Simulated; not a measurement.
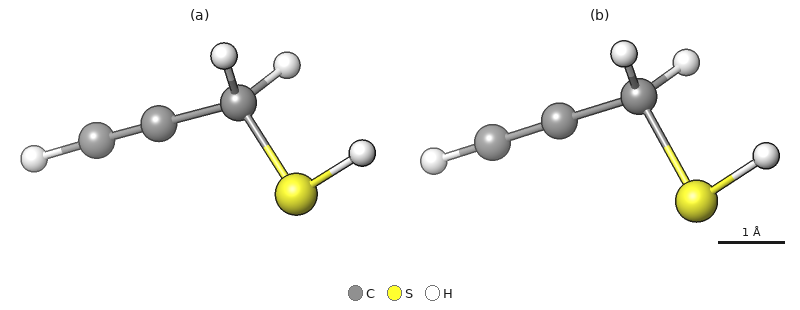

The structure of C3H4S before (left) and after (right) a relaxation, at one scale.

The picture is a ball-and-stick view, seen at a tilt.

The run prepares an end point of a later path (hydrogen shift) calculation, from a guessed geometry.

Computed with RKS PBE-D4/6-31G.

Input
```yaml
crystal:
  periodic: [false, false, false]
  atoms:
    - { symbol: C, position_ang: [-0.8215, 1.5461, -1.0928] }
    - { symbol: C, position_ang: [-0.2864, 0.7717, -0.4485] }
    - { symbol: C, position_ang: [0.4051, -0.216, 0.3413] }
    - { symbol: S, position_ang: [-0.3335, -1.8101, 0.3575] }
    - { symbol: H, position_ang: [-1.3951, 2.3022, -1.707] }
    - { symbol: H, position_ang: [0.5314, 0.1422, 1.3885] }
    - { symbol: H, position_ang: [1.4757, -0.3604, -0.034] }
    - { symbol: H, position_ang: [0.5165, -2.4329, 1.139] }
basis:
  gaussian: { orbitals: "6-31G" }
hamiltonian:
  xc: pbe
  dispersion: d4
relax:
  f_tol: 0.02
  max_steps: 50
```

Command:
```bash
dft run input.yaml --threads 1 --pin off --max-ram 2048MiB --backend cpu --events-out ev --progress --plain --runs-dir out
```

Q: Describe what moved and what it gained.

A: S4 moves most after the best rigid fit: 0.11 Å. Largest moves by element: S 0.11 Å, C 0.10 Å, H 0.08 Å. Among the contacts that change: C3–S4 1.757 → 1.935 Å, C1–C2 1.141 → 1.223 Å, S4–H8 1.312 → 1.393 Å, C1–H5 1.130 → 1.072 Å. Bond angles that change, for instance: C2–C3–S4 115.2° → 109.8°, H6–C3–H7 104.1° → 109.2°, C3–S4–H8 99.4° → 95.0°. After 5 geometry steps the energy has fallen by 82.9 kJ/mol. The largest force component goes from 8.5 to 0.016 eV/Å.

The PBE-D4/6-31G relaxation behind this (8 atoms in its input) took 47 s (wall time) on one thread of Intel Xeon at 2.5 GHz (Skylake/Cascade Lake). The host was shared with other jobs. The program was a development build.
